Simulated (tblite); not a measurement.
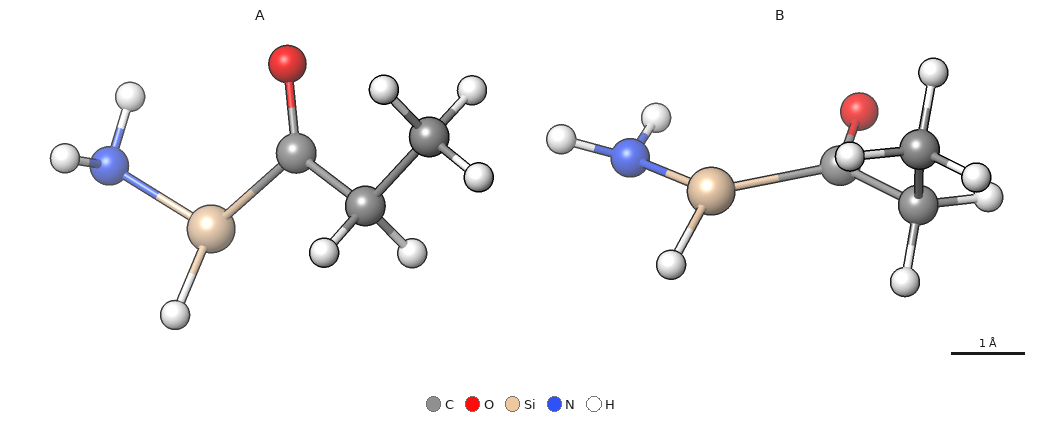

Two geometries of C$_{3}$H$_{8}$NOSi (multiplicity 2), drawn at one scale. One is the start of a relaxation, the other its converged end. A ball-and-stick model, seen at a tilt.

These are results of GFN2-xTB geometry optimisation, gas phase in tblite 0.8.0, not measurements. 

**Which geometry has the lower energy?**

Structure B is the relaxed one. The energy falls by 7.58 kcal/mol in 167 geometry steps. The atom that moves furthest after the best rigid fit is the O atom (1.58 Å). By element the largest moves are O 1.58 Å, H 1.43 Å, Si 1.22 Å, C 0.58 Å, N 0.36 Å. Among the contacts that change: C–Si 1.907 → 1.846 Å, H–Si 1.477 → 1.449 Å, C–C 1.489 → 1.516 Å, C–H 1.101 → 1.089 Å. Among the angles between lasting bonds that change: C–Si–H 111.2° → 128.3°, Si–N–H 108.1° → 121.7°, Si–N–H 107.5° → 117.1°. Among other motions, groups turn about C–C by about 105°.

Timing: the GFN2-xTB geometry optimisation behind this (14 atoms in its input) took 3.5 s on one thread of Intel Xeon at 2.5 GHz, with a peak memory of 0.18 GiB. The host was shared with other jobs, which can slow a run.
